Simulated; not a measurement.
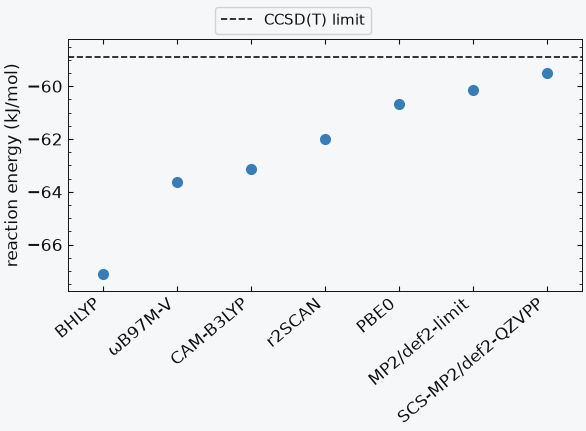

Electronic reaction energy of SiPNH₆ (N[SiH2]P) + CH₃ClTe (ClC[TeH]) → CH₆ClNSi (N[SiH2]CCl) + PH₃Te (P[TeH]) (SMILES in brackets) at several levels (functionals in def2-TZVPP unless a basis is named), isolated molecules at PBE0-D4 triple-zeta geometries, minima by their frequencies, no zero-point or thermal terms. The line is frozen-core CCSD(T) at the basis limit (MP2 extrapolated from triple and quadruple zeta, plus CCSD(T) less MP2 in a smaller set). No dispersion term is added to BHLYP, CAM-B3LYP, r2SCAN and PBE0. The distance of SCS-MP2/def2-QZVPP to the limit includes basis error. Core potentials past Kr.

Which level comes closest to the line (CCSD(T) limit), and which misses most?

Closest SCS-MP2/def2-QZVPP (−59.5 kJ/mol), against −58.9 kJ/mol; farthest BHLYP (−67.1 kJ/mol).

Give the values.

```csv
level,kJ/mol,less CCSD(T) limit
BHLYP,−67.1,−8.2
ωB97M-V,−63.6,−4.8
CAM-B3LYP,−63.1,−4.3
r2SCAN,−62.0,−3.1
PBE0,−60.7,−1.8
MP2/def2-limit,−60.2,−1.3
SCS-MP2/def2-QZVPP,−59.5,−0.6
CCSD(T) limit,−58.9,0.0
```

Caveats: outer-core shells are correlated without core-valence functions, which makes the correlated values less sure; spin-orbit coupling is left out, and with Te it can shift these values; one conformer of each flexible molecule.
